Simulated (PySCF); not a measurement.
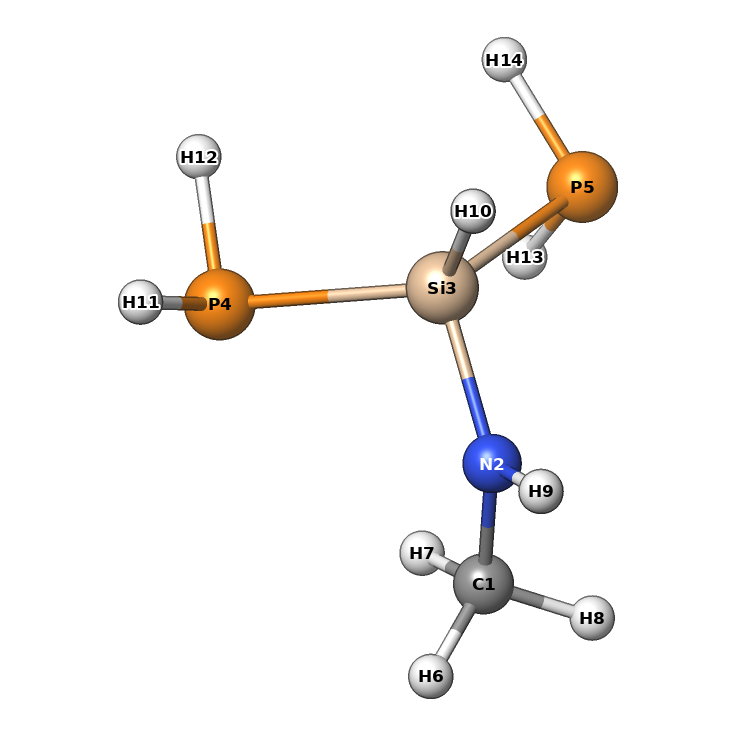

Charge +1, doublet. The computed structure is the end point of a GFN2-xTB optimisation. No frequency run is at hand to confirm it as a minimum. Method: UKS B3LYP, pcH-1 on C H N P Si, non-relativistic (PySCF 2.14.0).

Give the isotropic hyperfine couplings (Fermi-contact term alone) of C1, N2, Si3, P4, P5, H6, H7, H8, H9, H10, H11, H12, H13, H14.

```json
{"atom": "C1", "isotope": "13C", "a_iso (MHz)": "−14.1"}
{"atom": "N2", "isotope": "14N", "a_iso (MHz)": "17.7"}
{"atom": "Si3", "isotope": "29Si", "a_iso (MHz)": "80.2"}
{"atom": "P4", "isotope": "31P", "a_iso (MHz)": "−26.9"}
{"atom": "P5", "isotope": "31P", "a_iso (MHz)": "117.0"}
{"atom": "H6", "isotope": "1H", "a_iso (MHz)": "58.2"}
{"atom": "H7", "isotope": "1H", "a_iso (MHz)": "2.1"}
{"atom": "H8", "isotope": "1H", "a_iso (MHz)": "87.6"}
{"atom": "H9", "isotope": "1H", "a_iso (MHz)": "−26.9"}
{"atom": "H10", "isotope": "1H", "a_iso (MHz)": "−10.0"}
{"atom": "H11", "isotope": "1H", "a_iso (MHz)": "−4.4"}
{"atom": "H12", "isotope": "1H", "a_iso (MHz)": "−10.2"}
{"atom": "H13", "isotope": "1H", "a_iso (MHz)": "−4.5"}
{"atom": "H14", "isotope": "1H", "a_iso (MHz)": "−17.3"}
```

The geometry is semi-empirical. Around P, Si such bond lengths and angles can be off by a tenth of an ångström or more and by several degrees, and values that hang on the shape move with them.

Run time: the PySCF run behind this (14 atoms in its input) took 2.3 min on one thread of AMD EPYC, with a peak memory of 0.92 GiB. The host was shared with other jobs, which can slow a run.
